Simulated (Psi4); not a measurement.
# Run report: BHF2, energy and gradient calculation

BHF2, SMILES FBF, computed with wB97X-D/def2-SVPD, RKS (Psi4 1.11).

The geometry comes from this level: PBE0-D4/def2-TZVP.

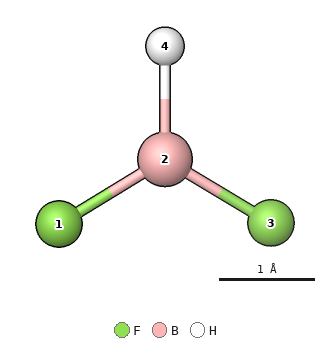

*The input geometry (ball-and-stick view, seen on its broad side; atoms are numbered from 1 in the order of the input).*

**Summary**

| quantity | value |
| --- | --- |
| outcome | converged |
| total energy | −225.024135 hartree |
| dispersion energy | −0.000274 hartree |
| basis functions | 74 |
| largest force | 0.330 eV/Å |
| HOMO | −12.95 eV |
| LUMO | 1.57 eV |
| dipole moment | 0.96 D |
| hardware | 1 thread of Intel Xeon (Granite Rapids), 16 GiB of memory available, shared host |
| wall time | 3.9 s |
| peak memory | 0.41 GiB |

**Input file (bf2h.in)**
```
memory 1.6 GB

molecule system {
  F      1.154300     0.456900    -0.361900
  B     -0.001900    -0.031000     0.025200
  F     -1.095400     0.528700    -0.438900
  H     -0.057000    -0.954600     0.775600
  symmetry c1
}

set {
  basis     def2-SVPD
  reference rks
  scf_type  df
  guess     gwh
}

e, wfn = gradient('wb97x-d', return_wfn=True)
print_variables()
```

Launched with:
```bash
psi4 -i bf2h.in -o bf2h.out -n 1
```

**The program's output**
```
Psi4 1.11 release

gradient() will perform analytic gradient computation.

   => Loading Basis Set <=

    Name: DEF2-SVPD
    Role: ORBITAL
    Keyword: BASIS

   => WB97X-D: Empirical Dispersion <=

    Chai and Head-Gordon Dispersion Correction

        s6 =       1.000000

         ---------------------------------------------------------
                                   SCF
                              RKS Reference
                        1 Threads,   1525 MiB Core
         ---------------------------------------------------------

  ==> Geometry <==

    Molecular point group: c1
    Full point group: C1

    Geometry (in Angstrom), charge = 0, multiplicity = 1:

       Center              X                  Y                   Z               Mass
    ------------   -----------------  -----------------  -----------------  -----------------
         F            1.133492954853     0.108567733864    -0.078882533438    18.998403162730
         B           -0.022707045147    -0.379332266136     0.308217466562    11.009305360000
         F           -1.116207045147     0.180367733864    -0.155882533438    18.998403162730
         H           -0.077807045147    -1.302932266136     1.058617466562     1.007825032230

  Running in c1 symmetry.

  Rotational constants: A =      2.47849  B =      0.34987  C =      0.30659 [cm^-1]
  Rotational constants: A =  74303.28521  B =  10488.92031  C =   9191.42547 [MHz]
  Nuclear repulsion =   61.888554759542060

  Charge       = 0
  Multiplicity = 1
  Electrons    = 24
  Nalpha       = 12
  Nbeta        = 12

  ==> Algorithm <==

  SCF Algorithm Type is DF.
  DIIS enabled.
  MOM disabled.
  Fractional occupation disabled.
  Guess Type is GWH.
  Energy threshold   = 1.00e-08
  Density threshold  = 1.00e-08
  Integral threshold = 1.00e-12

  ==> Primary Basis <==

  Basis Set: DEF2-SVPD
    Blend: DEF2-SVPD
    Number of shells: 30
    Number of basis functions: 74
    Number of Cartesian functions: 80
    Spherical Harmonics?: true
    Max angular momentum: 2

  ==> DFT Potential <==

   => LibXC <=

    Version 7.1.2

   => Composite Functional: WB97X-D <=

    wB97X-D Hyb-GGA Exchange-Correlation Functional

    Deriv               =              1
    GGA                 =           TRUE
    Meta                =          FALSE

    Exchange Hybrid     =           TRUE
    MP2 Hybrid          =          FALSE

   => Exchange-Correlation Functionals <=

    1.0000   wB97X-D range-separated functional

   => Exact (HF) Exchange <=

    0.7780            HF,LR [omega = 0.2000]
    0.2220               HF

   => LibXC Density Thresholds  <==

    XC_HYB_GGA_XC_WB97X_D:  1.00E-14

   => Molecular Quadrature <=

    Radial Scheme          =       TREUTLER
    Pruning Scheme         =           NONE
    Nuclear Scheme         =       TREUTLER

    Blocking Scheme        =         OCTREE
    BS radius alpha        =              1
    Pruning alpha          =              1
    Radial Points          =             75
    Spherical Points       =            302
    Total Points           =          88233
    Total Blocks           =            710
    Max Points             =            256
    Max Functions          =             73
    Weights Tolerance      =       1.00E-15

   => Loading Basis Set <=

    Name: (DEF2-SVPD AUX)
    Role: JKFIT
    Keyword: DF_BASIS_SCF

  ==> Integral Setup <==

  DFHelper Memory: AOs need 0.032 GiB; user supplied 0.939 GiB.
  SCF_SUBTYPE=INCORE selected. In-core MEM_DF algorithm will be used.
  Using in-core AOs.

  ==> MemDFJK: Density-Fitted J/K Matrices <==

    J tasked:                   Yes
    K tasked:                   Yes
    wK tasked:                  Yes
    Omega:                2.000E-01
    Memory [MiB]:               961
    Algorithm:                 Core
    Schwarz Cutoff:           1E-12
    Mask sparsity (%):       0.0365
    Fitting Condition:        1E-10

   => Auxiliary Basis Set <=

  Basis Set: (DEF2-SVPD AUX)
    Blend: DEF2-UNIVERSAL-JKFIT
    Number of shells: 81
    Number of basis functions: 247
    Number of Cartesian functions: 295
    Spherical Harmonics?: true
    Max angular momentum: 4

  Cached 100.0% of DFT collocation blocks in 0.179 [GiB].

  Minimum eigenvalue in the overlap matrix is 4.4420979140E-04.
  Reciprocal condition number of the overlap matrix is 6.9332812671E-05.
    Using symmetric orthogonalization.

  ==> Pre-Iterations <==

  SCF Guess: Generalized Wolfsberg-Helmholtz applied to core Hamiltonian.

   -------------------------------------------------------
    Irrep   Nso     Nmo     Nalpha   Nbeta   Ndocc  Nsocc
   -------------------------------------------------------
     A         74      74      12      12      12       0
   -------------------------------------------------------
    Total      74      74      12      12      12       0
   -------------------------------------------------------

  ==> Iterations <==

                           Total Energy        Delta E     RMS |[F,P]|

   @DF-RKS iter   1:  -223.63733860078273   -2.23637e+02   4.52021e-02 DIIS/ADIIS
   @DF-RKS iter   2:  -224.65450930527231   -1.01717e+00   1.48866e-02 DIIS/ADIIS
   @DF-RKS iter   3:  -224.76846039113602   -1.13951e-01   1.23859e-02 DIIS/ADIIS
   @DF-RKS iter   4:  -225.02373805408013   -2.55278e-01   2.84507e-04 DIIS/ADIIS
   @DF-RKS iter   5:  -225.02410583357650   -3.67779e-04   7.96150e-05 DIIS
   @DF-RKS iter   6:  -225.02413342530093   -2.75917e-05   1.94623e-05 DIIS
   @DF-RKS iter   7:  -225.02413526040104   -1.83510e-06   4.85190e-06 DIIS
   @DF-RKS iter   8:  -225.02413535909898   -9.86979e-08   3.60445e-06 DIIS
   @DF-RKS iter   9:  -225.02413538691735   -2.78184e-08   6.77212e-07 DIIS
   @DF-RKS iter  10:  -225.02413538919504   -2.27769e-09   1.14878e-07 DIIS
   @DF-RKS iter  11:  -225.02413538931717   -1.22128e-10   2.23909e-08 DIIS
   @DF-RKS iter  12:  -225.02413538932120   -4.03588e-12   3.48348e-09 DIIS
  Energy and wave function converged.

  ==> Post-Iterations <==

   Electrons on quadrature grid:
      Ntotal   =   24.0000021359 ; deviation = 2.136e-06

    Orbital Energies [Eh]
    ---------------------

    Doubly Occupied:

       1A    -24.852490     2A    -24.852456     3A     -6.987828
       4A     -1.343812     5A     -1.313744     6A     -0.690388
       7A     -0.644263     8A     -0.621633     9A     -0.601015
      10A     -0.547200    11A     -0.531148    12A     -0.475963

    Virtual:

      13A      0.057854    14A      0.076880    15A      0.140631
      16A      0.145759    17A      0.187851    18A      0.192363
      19A      0.204555    20A      0.226505    21A      0.230261
      22A      0.254505    23A      0.284568    24A      0.306688
      25A      0.319318    26A      0.325855    27A      0.348698
      28A      0.380924    29A      0.421490    30A      0.422047
      31A      0.482271    32A      0.485830    33A      0.516439
      34A      0.564050    35A      0.569315    36A      0.606929
      37A      0.610967    38A      0.641312    39A      0.755247
      40A      0.759818    41A      0.760690    42A      0.861970
      43A      0.864828    44A      0.874067    45A      0.926432
      46A      0.987593    47A      1.035238    48A      1.102966
      49A      1.294506    50A      1.354548    51A      1.495670
      52A      1.577866    53A      1.588025    54A      1.606572
      55A      1.682664    56A      1.700191    57A      1.838462
      58A      1.845543    59A      1.908623    60A      1.992965
      61A      2.059689    62A      2.142024    63A      2.365217
      64A      2.709971    65A      3.381145    66A      3.381323
      67A      3.396515    68A      3.405040    69A      3.449950
      70A      3.451236    71A      3.515421    72A      3.830386
      73A      3.912090    74A      3.998208

    Final Occupation by Irrep:
              A
    DOCC [    12 ]
    NA   [    12 ]
    NB   [    12 ]

  @DF-RKS Final Energy:  -225.02413538932120

   => Energetics <=

    Nuclear Repulsion Energy =             61.8885547595420604
    One-Electron Energy =                -434.7051631884362450
    Two-Electron Energy =                 165.6449653902386672
    DFT Exchange-Correlation Energy =     -17.8522179305789095
    Empirical Dispersion Energy =          -0.0002744200867476
    VV10 Nonlocal Energy =                  0.0000000000000000
    Total Energy =                       -225.0241353893212022

Computation Completed

Properties will be evaluated at   0.000000,   0.000000,   0.000000 [a0]

Properties computed using the SCF density matrix

 Multipole Moments:

 ------------------------------------------------------------------------------------
     Multipole            Electronic (a.u.)      Nuclear  (a.u.)        Total (a.u.)
 ------------------------------------------------------------------------------------

 L = 1.  Multiply by 2.5417464519 to convert [e a0] to [Debye]
 Dipole X            :          0.0498854           -0.0675938           -0.0177084
 Dipole Y            :          0.8396525           -1.1322755           -0.2926230
 Dipole Z            :         -0.6821792            0.9199550            0.2377758
 Magnitude           :                                                    0.3774641

 ------------------------------------------------------------------------------------

	total time  =          3 seconds =       0.05 minutes

         ------------------------------------------------------------
                                   SCF GRAD
         ------------------------------------------------------------

  ==> Geometry <==

    Molecular point group: c1
    Full point group: C1

    Geometry (in Angstrom), charge = 0, multiplicity = 1:

       Center              X                  Y                   Z               Mass
    ------------   -----------------  -----------------  -----------------  -----------------
         F            1.133492954853     0.108567733864    -0.078882533438    18.998403162730
         B           -0.022707045147    -0.379332266136     0.308217466562    11.009305360000
         F           -1.116207045147     0.180367733864    -0.155882533438    18.998403162730
         H           -0.077807045147    -1.302932266136     1.058617466562     1.007825032230

  Nuclear repulsion =   61.888554759542060

  ==> Basis Set <==

  Basis Set: DEF2-SVPD
    Blend: DEF2-SVPD
    Number of shells: 30
    Number of basis functions: 74
    Number of Cartesian functions: 80
    Spherical Harmonics?: true
    Max angular momentum: 2

  ==> DFJKGrad: Density-Fitted SCF Gradients <==

    Gradient:                    1
    J tasked:                  Yes
    K tasked:                  Yes
    wK tasked:                 Yes
    Omega:               2.000E-01
    Integrals threads:           1
    Memory [MiB]:             1144
    Schwarz Cutoff:          1E-12
    Fitting Condition:       1E-10

   => Auxiliary Basis Set <=

  Basis Set: (DEF2-SVPD AUX)
    Blend: DEF2-UNIVERSAL-JKFIT
    Number of shells: 81
    Number of basis functions: 247
    Number of Cartesian functions: 295
    Spherical Harmonics?: true
    Max angular momentum: 4

  ==> DFT Potential <==

   => LibXC <=

    Version 7.1.2

   => Composite Functional: WB97X-D <=

    wB97X-D Hyb-GGA Exchange-Correlation Functional

    Deriv               =              1
    GGA                 =           TRUE
    Meta                =          FALSE

    Exchange Hybrid     =           TRUE
    MP2 Hybrid          =          FALSE

   => Exchange-Correlation Functionals <=

    1.0000   wB97X-D range-separated functional

   => Exact (HF) Exchange <=

    0.7780            HF,LR [omega = 0.2000]
    0.2220               HF

   => LibXC Density Thresholds  <==

    XC_HYB_GGA_XC_WB97X_D:  1.00E-14

   => Molecular Quadrature <=

    Radial Scheme          =       TREUTLER
    Pruning Scheme         =           NONE
    Nuclear Scheme         =       TREUTLER

    Blocking Scheme        =         OCTREE
    BS radius alpha        =              1
    Pruning alpha          =              1
    Radial Points          =             75
    Spherical Points       =            302
    Total Points           =          88233
    Total Blocks           =            710
    Max Points             =            256
    Max Functions          =             73
    Weights Tolerance      =       1.00E-15

  -Total Gradient:
     Atom            X                  Y                   Z
    ------   -----------------  -----------------  -----------------
       1       -0.005046287794    -0.003004974256     0.002399792939
       2        0.000179600112     0.004272670878    -0.003467699283
       3        0.004739339763    -0.003347867505     0.002759586671
       4        0.000116381175     0.001880221073    -0.001529279095

	total time  =          0 seconds =       0.00 minutes

  Variable Map:
  ----------------------------------------------------------------------------
  "CURRENT ENERGY"                       =>    -225.024135389321
  "CURRENT REFERENCE ENERGY"             =>    -225.024135389321
  "DD SOLVATION ENERGY"                  =>       0.000000000000
  "DFT FUNCTIONAL TOTAL ENERGY"          =>    -225.023860969234
  "DFT TOTAL ENERGY"                     =>    -225.024135389321
  "DFT VV10 ENERGY"                      =>       0.000000000000
  "DFT XC ENERGY"                        =>     -17.852217930579
  "DISPERSION CORRECTION ENERGY"         =>      -0.000274420087
  "GRID ELECTRONS ALPHA"                 =>      12.000001067949
  "GRID ELECTRONS BETA"                  =>      12.000001067949
  "GRID ELECTRONS TOTAL"                 =>      24.000002135898
  "NUCLEAR REPULSION ENERGY"             =>      61.888554759542
  "ONE-ELECTRON ENERGY"                  =>    -434.705163188436
  "PCM POLARIZATION ENERGY"              =>       0.000000000000
  "PE ENERGY"                            =>       0.000000000000
  "SCF ITERATION ENERGY"                 =>    -225.024135389321
  "SCF ITERATIONS"                       =>      12.000000000000
  "SCF TOTAL ENERGY"                     =>    -225.024135389321
  "TWO-ELECTRON ENERGY"                  =>     165.644965390239
  "WB97X-D DISPERSION CORRECTION ENERGY" =>      -0.000274420087
  "XC GRID RADIAL POINTS"                =>      75.000000000000
  "XC GRID SPHERICAL POINTS"             =>     302.000000000000
  "XC GRID TOTAL POINTS"                 =>   88233.000000000000

  Array Variable Map:
  ----------------------------------------------------------------------------
  "-D GRADIENT"                          =>      -0.000164598522 ... -0.000131498440 4 by 3
  "CURRENT DIPOLE"                       =>      -0.017708362050 ... 0.237775802977 1 by 3
  "CURRENT GRADIENT"                     =>      -0.005046287794 ... -0.001529279095 4 by 3
  "DFT TOTAL GRADIENT"                   =>      -0.005046287794 ... -0.001529279095 4 by 3
  "SCF DIPOLE"                           =>      -0.017708362050 ... 0.237775802977 1 by 3
  "SCF TOTAL ENERGIES"                   =>    -223.637338600783 ... -225.024135389321 1 by 12
  "SCF TOTAL GRADIENT"                   =>      -0.005046287794 ... -0.001529279095 4 by 3

    Psi4 run time: 0:00:02.89
```

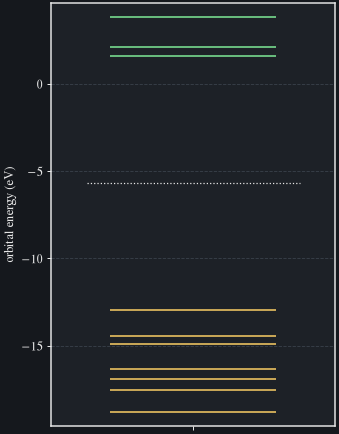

*Orbital energies near the frontier; the dotted line parts filled from empty levels, and levels within 0.02 eV of each other stand side by side.*

Highest filled −12.95 eV, lowest empty 1.57 eV, 14.52 eV apart.
